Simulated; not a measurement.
## Geometry relaxation, with input and output: AlH₂ClF

System: AlH₂ClF, multiplicity 2.
Method: UKS r2SCAN-D4/def2-SVP.

It belongs to a series of runs on one base structure; here: end point B relaxed. Figures and captions count atoms from 1; the log counts them from 0 in places.

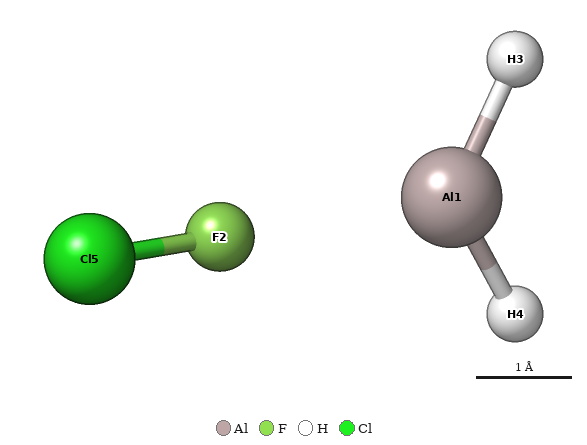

**Figure 1.** The input geometry (ball-and-stick view, seen at a tilt; atoms are numbered from 1 in the order of the input). Sticks mark near contacts. Bond lengths as drawn: Al–H 1.60 Å and Cl–F 1.62 Å.

**Input**
```yaml
crystal:
  periodic: [false, false, false]
  atoms:
    - { symbol: Al, position_ang: [0.0, 2.0e-06, -0.336924] }
    - { symbol: F, position_ang: [0.0, -1.7e-05, 2.543211] }
    - { symbol: H, position_ang: [1.392707, 2.0e-06, -1.123983] }
    - { symbol: H, position_ang: [-1.392707, 2.0e-06, -1.123983] }
    - { symbol: Cl, position_ang: [0.0, 1.1e-05, 4.161679] }
magnetization:
  spin_polarized: true
  initial_magnetization: 1
basis:
  gaussian: { orbitals: def2-SVP }
hamiltonian:
  xc: r2scan
  dispersion: d4
relax:
  f_tol: 0.03
  max_steps: 50
output:
  orbitals: {}
```

Launch command:
```bash
dft run input.yaml --threads 2 --pin off --max-ram 3072MiB --backend cpu --events-out ev --progress --plain --runs-dir out
```

**What the program printed**
```
The last accepted step is kept in [file] (removed where the run ends without a failure and the disk answers)
Engine: dft, aarch64-unknown-linux-gnu
Functional definition: r2SCAN
  parameter k0 = 0.174
  parameter k1 = 0.065
  parameter a1 = 4.9479
  exchange = r2scan_x(k0 = k0, k1 = k1, a1 = a1)
  correlation = r2scan_c
652 factors; their error is unknown
mean field evaluation 1: about -21852.4040 eV, gradient 1.6e1 eV
mean field evaluation 2: about -21851.3021 eV, gradient 2.6e1 eV
mean field evaluation 4: about -21853.6004 eV, gradient 1.1e0 eV
mean field evaluation 8: about -21853.5711 eV, gradient 3.0e-2 eV
mean field evaluation 16: about -21853.5711 eV, gradient 2.5e-5 eV
mean field -21853.57112345 eV, -803.1039259044 hartree, gradient 2.5e-5 eV, S^2 0.753108; 0 other end points of the search recorded, 0 dependent functions left out
the calculation of the forces begins
reference -21853.57113601 eV, -803.1039263660 hartree; 21, 20 occupied and 39, 40 virtual orbitals, 652 factors
relax step   1: F+E_penalty+E_count = -21853.58658487 eV  Δ(F+E_penalty+E_count) = +0.000e0 eV  max|allowed force component| = 3.829e0 eV/Å  Δτ_max = 0.0000 Å  (36 SCF iters, accepted)
these checks for a lower state are left out or cut short: starts, cluster_reference, orbital_swaps, neighbouring_geometries, increment
652 factors; their error is unknown
mean field -21853.89505222 eV, -803.1158300669 hartree, gradient 2.2e-5 eV, S^2 0.755342; 0 other end points of the search recorded, 0 dependent functions left out
the calculation of the forces begins
reference -21853.89506467 eV, -803.1158305244 hartree; 21, 20 occupied and 39, 40 virtual orbitals, 652 factors
relax step   2: F+E_penalty+E_count = -21853.91126588 eV  Δ(F+E_penalty+E_count) = -3.247e-1 eV  max|allowed force component| = 4.912e0 eV/Å  Δτ_max = 0.1944 Å  (42 SCF iters, accepted)
these checks for a lower state are left out or cut short: starts, cluster_reference, orbital_swaps, neighbouring_geometries, increment
652 factors; their error is unknown
mean field evaluation 32: about -21854.5462 eV, gradient 5.2e-2 eV
mean field -21854.54623054 eV, -803.1397604289 hartree, gradient 1.6e-5 eV, S^2 0.756243; 0 other end points of the search recorded, 0 dependent functions left out
the calculation of the forces begins
reference -21854.54624279 eV, -803.1397608792 hartree; 21, 20 occupied and 39, 40 virtual orbitals, 652 factors
relax step   3: F+E_penalty+E_count = -21854.56194060 eV  Δ(F+E_penalty+E_count) = -6.507e-1 eV  max|allowed force component| = 7.104e0 eV/Å  Δτ_max = 0.1969 Å  (40 SCF iters, accepted)
these checks for a lower state are left out or cut short: starts, cluster_reference, orbital_swaps, neighbouring_geometries, increment
652 factors; their error is unknown
mean field -21855.70112904 eV, -803.1822021660 hartree, gradient 9.2e-6 eV, S^2 0.753043; 0 other end points of the search recorded, 0 dependent functions left out
the calculation of the forces begins
reference -21855.70114106 eV, -803.1822026077 hartree; 21, 20 occupied and 39, 40 virtual orbitals, 652 factors
relax step   4: F+E_penalty+E_count = -21855.71642789 eV  Δ(F+E_penalty+E_count) = -1.154e0 eV  max|allowed force component| = 8.525e0 eV/Å  Δτ_max = 0.1952 Å  (39 SCF iters, accepted)
these checks for a lower state are left out or cut short: starts, cluster_reference, orbital_swaps, neighbouring_geometries, increment
652 factors; their error is unknown
mean field -21857.25409059 eV, -803.2392724503 hartree, gradient 1.1e-5 eV, S^2 0.752756; 0 other end points of the search recorded, 0 dependent functions left out
the calculation of the forces begins
reference -21857.25410253 eV, -803.2392728889 hartree; 21, 20 occupied and 39, 40 virtual orbitals, 652 factors
relax step   5: F+E_penalty+E_count = -21857.26944250 eV  Δ(F+E_penalty+E_count) = -1.553e0 eV  max|allowed force component| = 4.113e0 eV/Å  Δτ_max = 0.1944 Å  (38 SCF iters, accepted)
these checks for a lower state are left out or cut short: starts, cluster_reference, orbital_swaps, neighbouring_geometries, increment
652 factors; their error is unknown
mean field evaluation 64: about -21857.7608 eV, gradient 9.1e-6 eV
mean field -21857.76083926 eV, -803.2578951205 hartree, gradient 9.1e-6 eV, S^2 0.752969; 0 other end points of the search recorded, 0 dependent functions left out
the calculation of the forces begins
reference -21857.76085154 eV, -803.2578955718 hartree; 21, 20 occupied and 39, 40 virtual orbitals, 652 factors
relax step   6: F+E_penalty+E_count = -21857.77543663 eV  Δ(F+E_penalty+E_count) = -5.060e-1 eV  max|allowed force component| = 1.367e0 eV/Å  Δτ_max = 0.1987 Å  (47 SCF iters, accepted)
these checks for a lower state are left out or cut short: starts, cluster_reference, orbital_swaps, neighbouring_geometries, increment
652 factors; their error is unknown
mean field -21857.82326717 eV, -803.2601893036 hartree, gradient 1.2e-5 eV, S^2 0.752979; 0 other end points of the search recorded, 0 dependent functions left out
the calculation of the forces begins
reference -21857.82327970 eV, -803.2601897643 hartree; 21, 20 occupied and 39, 40 virtual orbitals, 652 factors
relax step   7: F+E_penalty+E_count = -21857.83726064 eV  Δ(F+E_penalty+E_count) = -6.182e-2 eV  max|allowed force component| = 5.634e-1 eV/Å  Δτ_max = 0.1892 Å  (50 SCF iters, accepted)
these checks for a lower state are left out or cut short: starts, cluster_reference, orbital_swaps, neighbouring_geometries, increment
652 factors; their error is unknown
mean field -21857.82882602 eV, -803.2603935876 hartree, gradient 2.1e-5 eV, S^2 0.752984; 0 other end points of the search recorded, 0 dependent functions left out
the calculation of the forces begins
reference -21857.82883853 eV, -803.2603940476 hartree; 21, 20 occupied and 39, 40 virtual orbitals, 652 factors
relax step   8: F+E_penalty+E_count = -21857.84285402 eV  Δ(F+E_penalty+E_count) = -5.593e-3 eV  max|allowed force component| = 6.043e-2 eV/Å  Δτ_max = 0.0142 Å  (48 SCF iters, accepted)
these checks for a lower state are left out or cut short: starts, cluster_reference, orbital_swaps, neighbouring_geometries, increment
652 factors; their error is unknown
mean field -21857.82893976 eV, -803.2603977677 hartree, gradient 8.7e-6 eV, S^2 0.752985; 0 other end points of the search recorded, 0 dependent functions left out
the calculation of the forces begins
reference -21857.82895228 eV, -803.2603982278 hartree; 21, 20 occupied and 39, 40 virtual orbitals, 652 factors
relax step   9: F+E_penalty+E_count = -21857.84295822 eV  Δ(F+E_penalty+E_count) = -1.042e-4 eV  max|allowed force component| = 4.066e-3 eV/Å  Δτ_max = 0.0043 Å  (45 SCF iters, accepted)
652 factors; their error is unknown
mean field evaluation 96: about -21846.1692 eV, gradient 5.9e1 eV
mean field evaluation 128: about -21857.8142 eV, gradient 1.1e0 eV
mean field evaluation 160: about -21857.4649 eV, gradient 5.7e-4 eV
```

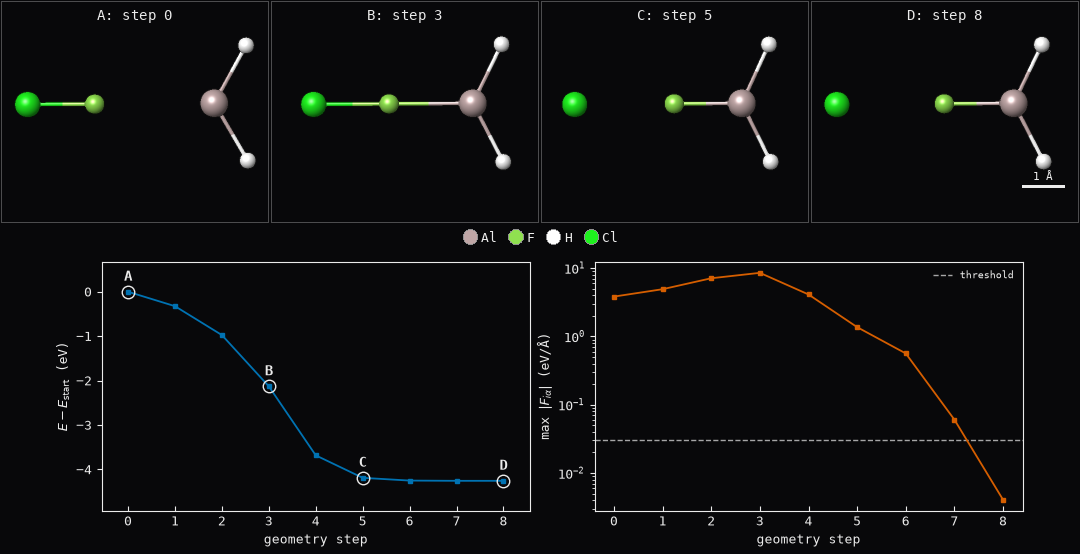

**Figure 2.** Frames of the relaxation (ball-and-stick view, seen at a tilt) above the curves, on which the letters mark them (the first geometry is step 0 here and step 1 in the log).

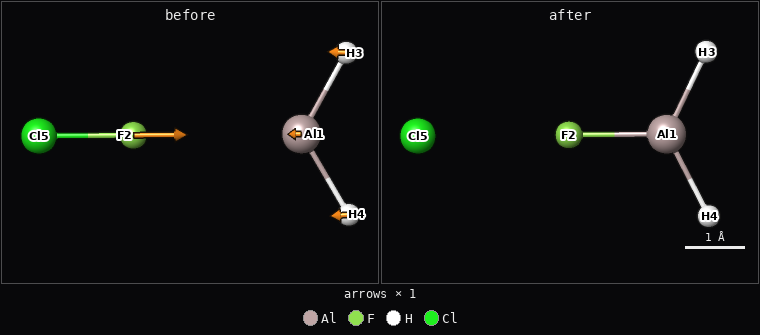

**Figure 3.** Before (left) and after (right) the relaxation, at one scale (ball-and-stick view, seen at a tilt). The orange arrows give the displacements, at true length. The energy falls by 4.256 eV in 8 geometry steps. Largest force component: 3.8 eV/Å at the start, 0.0041 eV/Å at the end. F2 moves most after the best rigid fit: 0.95 Å. By element the largest moves are F 0.95 Å, H 0.34 Å, Al 0.25 Å, Cl 0.02 Å. Among the contacts that change: Al1–F2 2.880 → 1.676 Å, F2–Cl5 1.618 → 2.586 Å, Al1–H3 1.600 → 1.576 Å. New bonds form: Al1–F2 (2.88 → 1.68 Å). Bonds break: F2–Cl5 (1.62 → 2.59 Å). Among the angles that change: H3–Al1–H4 121.1° → 127.4°. (Atoms are counted from 1 in the order of the input.)

```
mean field -21857.82893976 eV, -803.2603977677 hartree, gradient 8.7e-6 eV, S^2 0.752985; 9 other end points of the search recorded, 0 dependent functions left out
the calculation of the forces begins
reference -21857.82895228 eV, -803.2603982278 hartree; 21, 20 occupied and 39, 40 virtual orbitals, 652 factors
Total energy: -21857.84297075 eV, -803.2609133968 hartree
Atom 0 at    -0.000000    -0.000012    -0.084628 Å, force     0.000000     0.000079    -0.000872 eV/Å
Atom 1 at    -0.000000    -0.000003     1.591676 Å, force    -0.000000    -0.000023    -0.003025 eV/Å
Atom 2 at     1.413582     0.000006    -0.782520 Å, force    -0.000075    -0.000028    -0.000084 eV/Å
Atom 3 at    -1.413582     0.000006    -0.782520 Å, force     0.000075    -0.000028    -0.000084 eV/Å
Atom 4 at     0.000000     0.000004     4.177992 Å, force    -0.000000    -0.000000     0.004066 eV/Å
Dipole moment:    -0.000000    -0.000018    -0.453197 e Å
```

**Trajectory as extended XYZ (Å, eV, eV/Å), 9 frames, from step=1 to step=9**
```
5
Properties=species:S:1:pos:R:3:forces:R:3 step=1 energy=-21853.58659
Al    0.0000    0.0000   -0.3369    0.0000   0.0000   0.2838
F     0.0000    0.0000    2.5432    0.0000  -0.0001  -3.8289
H     1.3927    0.0000   -1.1240   -0.0019   0.0000   0.0002
H    -1.3927    0.0000   -1.1240    0.0019   0.0000   0.0002
Cl    0.0000    0.0000    4.1617    0.0000   0.0001   3.5447
5
Properties=species:S:1:pos:R:3:forces:R:3 step=2 energy=-21853.91127
Al    0.0000    0.0000   -0.2008    0.0000   0.0000   0.4201
F     0.0000    0.0000    2.3488    0.0000   0.0000  -4.9124
H     1.3773    0.0000   -1.0200   -0.0055   0.0000   0.1732
H    -1.3773    0.0000   -1.0200    0.0055   0.0000   0.1732
Cl    0.0000    0.0000    4.0120    0.0000   0.0000   4.1459
5
Properties=species:S:1:pos:R:3:forces:R:3 step=3 energy=-21854.56194
Al    0.0000    0.0000   -0.1115    0.0000   0.0000   1.2768
F     0.0000    0.0000    2.1519    0.0000   0.0000  -7.1038
H     1.3925    0.0000   -0.8982   -0.0688   0.0000   0.2563
H    -1.3925    0.0000   -0.8982    0.0688   0.0000   0.2563
Cl    0.0000    0.0000    3.8761    0.0000   0.0000   5.3143
5
Properties=species:S:1:pos:R:3:forces:R:3 step=4 energy=-21855.71643
Al    0.0000    0.0000   -0.0635    0.0000   0.0000   2.4671
F     0.0000    0.0000    1.9567    0.0000   0.0000  -8.5249
H     1.4227    0.0000   -0.7742   -0.1515   0.0000   0.2253
H    -1.4227    0.0000   -0.7742    0.1515   0.0000   0.2253
Cl    0.0000    0.0000    3.7752    0.0000   0.0000   5.6072
5
Properties=species:S:1:pos:R:3:forces:R:3 step=5 energy=-21857.26944
Al    0.0000    0.0000    0.0126    0.0000   0.0000   0.7283
F     0.0000    0.0000    1.7623    0.0000   0.0000  -4.1130
H     1.4174    0.0000   -0.7226   -0.2271   0.0000   0.2613
H    -1.4174    0.0000   -0.7226    0.2271   0.0000   0.2613
Cl    0.0000    0.0000    3.7903    0.0000   0.0000   2.8620
5
Properties=species:S:1:pos:R:3:forces:R:3 step=6 energy=-21857.77544
Al    0.0000    0.0000   -0.0397    0.0000   0.0000  -1.3666
F     0.0000    0.0000    1.5921    0.0000   0.0000   1.1731
H     1.4199    0.0000   -0.7107    0.0500   0.0000  -0.0984
H    -1.4199    0.0000   -0.7107   -0.0500   0.0000  -0.0984
Cl    0.0000    0.0000    3.9890    0.0000   0.0000   0.3904
5
Properties=species:S:1:pos:R:3:forces:R:3 step=7 energy=-21857.83726
Al    0.0000    0.0000   -0.1000    0.0000   0.0001   0.5634
F     0.0000    0.0000    1.5952    0.0000   0.0000  -0.4846
H     1.4234    0.0000   -0.7767   -0.0217   0.0000  -0.0375
H    -1.4234    0.0000   -0.7767    0.0217   0.0000  -0.0375
Cl    0.0000    0.0000    4.1781    0.0000   0.0000  -0.0038
5
Properties=species:S:1:pos:R:3:forces:R:3 step=8 energy=-21857.84285
Al    0.0000    0.0000   -0.0858    0.0000   0.0000   0.0604
F     0.0000    0.0000    1.5924    0.0000   0.0000  -0.0553
H     1.4152    0.0000   -0.7802   -0.0033   0.0000  -0.0067
H    -1.4152    0.0000   -0.7802    0.0033   0.0000  -0.0067
Cl    0.0000    0.0000    4.1737    0.0000   0.0000   0.0084
5
Properties=species:S:1:pos:R:3:forces:R:3 step=9 energy=-21857.84296
Al    0.0000    0.0000   -0.0846    0.0000   0.0001  -0.0009
F     0.0000    0.0000    1.5917    0.0000   0.0000  -0.0030
H     1.4136    0.0000   -0.7825   -0.0001   0.0000  -0.0001
H    -1.4136    0.0000   -0.7825    0.0001   0.0000  -0.0001
Cl    0.0000    0.0000    4.1780    0.0000   0.0000   0.0041
```

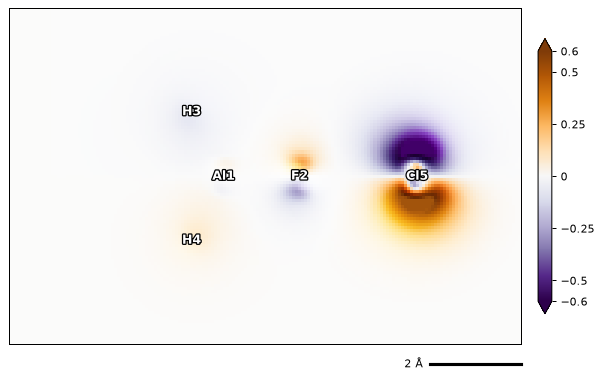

**Figure 4.** One frontier orbital on the molecular plane (values in Å⁻³ᐟ²; the overall sign is arbitrary). The HOMO (α), at −7.71 eV.

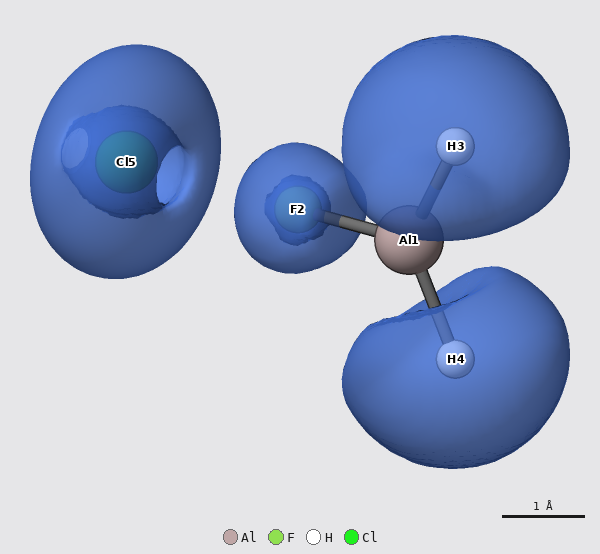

**Figure 5.** Isosurface of the electron localisation function at 0.75 (blue), seen at an oblique angle. Only the valence region is drawn (cores and ρ < 0.01 e/Å³ removed). Values along some short contacts: Cl5···F2 (2.59 Å): the ELF is only about 0.05 between them. Al–F (1.68 Å): the ELF peaks at about 0.90 in the valence shell of F, 0.6 Å from its nucleus, and is about 0.20 at the midpoint.

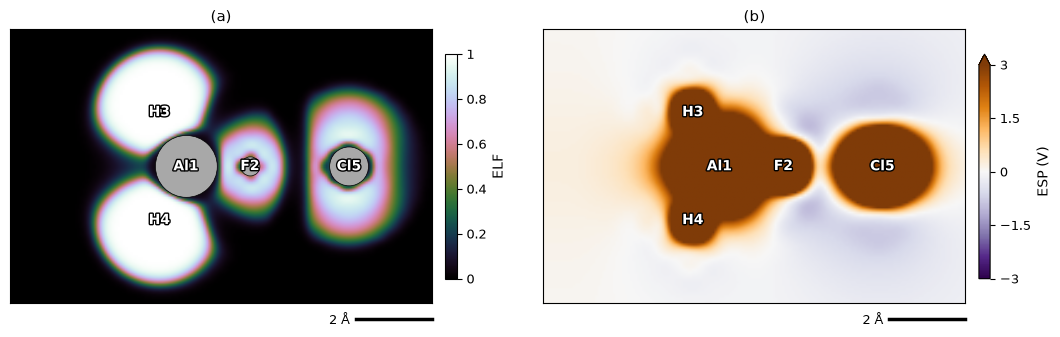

**Figure 6.** (a) ELF; (b) electrostatic potential on the molecular plane. Grey discs, where drawn, cover atomic cores. The section cuts through Al, F, H and Cl sites. Cl5···F2 (2.59 Å): the ELF is only about 0.05 between them. Al–F (1.68 Å): the ELF peaks at about 0.90 in the valence shell of F, 0.6 Å from its nucleus, and is about 0.20 at the midpoint. Cl–F (2.59 Å): the ELF is about 0.05 at the midpoint. Al–H (1.58 Å): the ELF climbs to about 1 towards the hydrogen, as it does in any bond to H.

**Results in brief**

```json
{"quantity": "outcome", "value": "converged"}
{"quantity": "total energy", "value": "−21857.8430 eV"}
{"quantity": "mean-field energy", "value": "−21857.8290 eV"}
{"quantity": "⟨S²⟩", "value": "0.753"}
{"quantity": "largest force (length of the vector) at the end", "value": "0.004 eV/Å"}
{"quantity": "hardware", "value": "2 threads of Arm Neoverse V2, 24 GiB of memory available, shared host"}
{"quantity": "wall time", "value": "44 s (CPU time 87 s)"}
{"quantity": "peak memory", "value": "0.2 GiB"}
```
